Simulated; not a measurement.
Run report: C2H2F3NO, geometry relaxation

- system: C2H2F3NO
- method: RKS PBE0/def2-SVP

It belongs to a series of runs on one base structure; here: end point A relaxed. Figures and captions count atoms from 1; the log counts them from 0 in places.

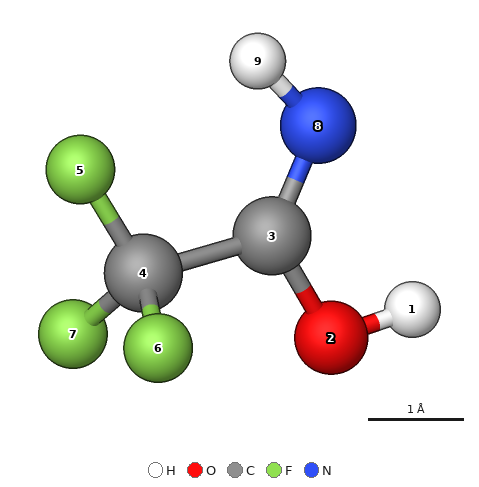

Fig. 1: The starting structure (ball-and-stick view, seen at a tilt; atoms are numbered from 1 in the order of the input).

Input:
```yaml
crystal:
  periodic: [false, false, false]
  atoms:
    - { symbol: H, position_ang: [-1.292848, -1.733609, 0.828829] }
    - { symbol: O, position_ang: [-0.756741, -0.963809, 1.074374] }
    - { symbol: C, position_ang: [-0.309495, -0.419459, -0.053462] }
    - { symbol: C, position_ang: [0.56084, 0.79544, 0.25416] }
    - { symbol: F, position_ang: [0.925509, 1.395052, -0.879816] }
    - { symbol: F, position_ang: [1.663325, 0.433033, 0.903578] }
    - { symbol: F, position_ang: [-0.093119, 1.677622, 1.000007] }
    - { symbol: "N", position_ang: [-0.569148, -0.87281, -1.198918] }
    - { symbol: H, position_ang: [-0.128424, -0.311461, -1.928553] }
basis:
  gaussian: { orbitals: def2-SVP }
hamiltonian:
  xc: pbe0
relax:
  f_tol: 0.03
  max_steps: 50
```

Command:
```bash
dft run input.yaml --threads 2 --pin off --max-ram 3072MiB --backend cpu --events-out ev --progress --plain --runs-dir out
```

The program's output:
```
The last accepted step is kept in [file] (removed where the run ends without a failure and the disk answers)
Engine: dft, x86_64-unknown-linux-gnu
Functional definition: PBE0
  parameter a = 0.25
  parameter kappa = 0.804
  parameter beta = 0.06672455060314922
  exchange = (1 - a)*pbe_x(kappa = kappa, mu = beta*pi^2/3) + a*exact_x
  correlation = pbe_c(beta = beta)
1171 factors; integrals over basis functions are off by at most 2.5e-4 eV
mean field evaluation 1: about -13763.4756 eV, gradient 5.9e1 eV
mean field evaluation 2: about -13756.1364 eV, gradient 8.5e1 eV
mean field evaluation 4: about -13769.6381 eV, gradient 4.7e0 eV
mean field evaluation 8: about -13769.7423 eV, gradient 1.1e-1 eV
mean field evaluation 16: about -13769.7423 eV, gradient 4.0e-5 eV
mean field -13769.74233751 eV, -506.0286974370 hartree, gradient 4.0e-5 eV, S^2 0.000000; 0 other end points of the search recorded, 0 dependent functions left out
the calculation of the forces begins
reference -13769.74235270 eV, -506.0286979952 hartree; 28, 28 occupied and 80, 80 virtual orbitals, 1171 factors
relax step   1: F+E_penalty+E_count = -13769.74233751 eV  Δ(F+E_penalty+E_count) = +0.000e0 eV  max|allowed force component| = 3.003e-2 eV/Å  Δτ_max = 0.0000 Å  (27 SCF iters, accepted)
these checks for a lower state are left out or cut short: starts, cluster_reference, orbital_swaps, neighbouring_geometries, increment
1171 factors; integrals over basis functions are off by at most 2.5e-4 eV
mean field -13769.74266331 eV, -506.0287094098 hartree, gradient 2.0e-5 eV, S^2 0.000000; 0 other end points of the search recorded, 0 dependent functions left out
the calculation of the forces begins
reference -13769.74267850 eV, -506.0287099681 hartree; 28, 28 occupied and 80, 80 virtual orbitals, 1171 factors
relax step   2: F+E_penalty+E_count = -13769.74266331 eV  Δ(F+E_penalty+E_count) = -3.258e-4 eV  max|allowed force component| = 2.292e-2 eV/Å  Δτ_max = 0.0068 Å  (24 SCF iters, accepted)
1171 factors; integrals over basis functions are off by at most 2.5e-4 eV
mean field evaluation 32: about -13769.7426 eV, gradient 1.1e-1 eV
mean field -13769.74266331 eV, -506.0287094098 hartree, gradient 2.0e-5 eV, S^2 0.000000; 1 other end points of the search recorded, 0 dependent functions left out
the calculation of the forces begins
reference -13769.74267850 eV, -506.0287099681 hartree; 28, 28 occupied and 80, 80 virtual orbitals, 1171 factors
Total energy: -13769.74267850 eV, -506.0287099681 hartree
Atom 0 at    -1.290225    -1.733684     0.825779 Å, force     0.008462     0.006969    -0.022921 eV/Å
Atom 1 at    -0.756046    -0.963830     1.074026 Å, force     0.005312    -0.011916     0.020034 eV/Å
Atom 2 at    -0.307813    -0.420068    -0.053327 Å, force     0.005152     0.008837    -0.007199 eV/Å
Atom 3 at     0.561642     0.795576     0.254733 Å, force     0.017324     0.002593     0.000710 eV/Å
Atom 4 at     0.929310     1.393194    -0.879068 Å, force     0.001692    -0.005844     0.007050 eV/Å
Atom 5 at     1.662088     0.434006     0.907442 Å, force    -0.015762     0.002522     0.000589 eV/Å
Atom 6 at    -0.094050     1.679198     0.997428 Å, force    -0.003629     0.003226    -0.005335 eV/Å
Atom 7 at    -0.569841    -0.873944    -1.197856 Å, force    -0.016745     0.003754     0.007253 eV/Å
Atom 8 at    -0.135167    -0.310449    -1.928956 Å, force    -0.001805    -0.010142    -0.000181 eV/Å
Dipole moment:    -0.109051    -0.148867    -0.084625 e Å
```

Trajectory as extended XYZ (Å, eV, eV/Å), 2 frames, from step=1 to step=2:
```
9
Properties=species:S:1:pos:R:3:forces:R:3 step=1 energy=-13769.74234
H    -1.2928   -1.7336    0.8288    0.0251   0.0239  -0.0300
O    -0.7567   -0.9638    1.0744   -0.0144  -0.0077   0.0033
C    -0.3095   -0.4195   -0.0535    0.0218  -0.0133  -0.0181
C     0.5608    0.7954    0.2542    0.0248   0.0065   0.0099
F     0.9255    1.3951   -0.8798    0.0014  -0.0107   0.0172
F     1.6633    0.4330    0.9036   -0.0251   0.0062  -0.0067
F    -0.0931    1.6776    1.0000   -0.0013   0.0071  -0.0053
N    -0.5691   -0.8728   -1.1989   -0.0090  -0.0028   0.0182
H    -0.1284   -0.3115   -1.9286   -0.0233  -0.0092   0.0115
9
Properties=species:S:1:pos:R:3:forces:R:3 step=2 energy=-13769.74266
H    -1.2902   -1.7337    0.8258    0.0085   0.0070  -0.0229
O    -0.7560   -0.9638    1.0740    0.0053  -0.0119   0.0200
C    -0.3078   -0.4201   -0.0533    0.0052   0.0088  -0.0072
C     0.5616    0.7956    0.2547    0.0173   0.0026   0.0007
F     0.9293    1.3932   -0.8791    0.0017  -0.0058   0.0070
F     1.6621    0.4340    0.9074   -0.0158   0.0025   0.0006
F    -0.0940    1.6792    0.9974   -0.0036   0.0032  -0.0053
N    -0.5698   -0.8739   -1.1979   -0.0167   0.0038   0.0073
H    -0.1352   -0.3104   -1.9290   -0.0018  -0.0101  -0.0002
```

Summary:

- outcome: converged
- total energy: −13769.7427 eV
- mean-field energy: −13769.7427 eV
- largest force (length of the vector) at the end: 0.025 eV/Å
- hardware: 2 threads of Intel Xeon @ 2.50GHz (Skylake/Cascade Lake), 16 GiB of memory available, shared host
- wall time: 9.1 s (CPU time 18 s)
- peak memory: 0.26 GiB
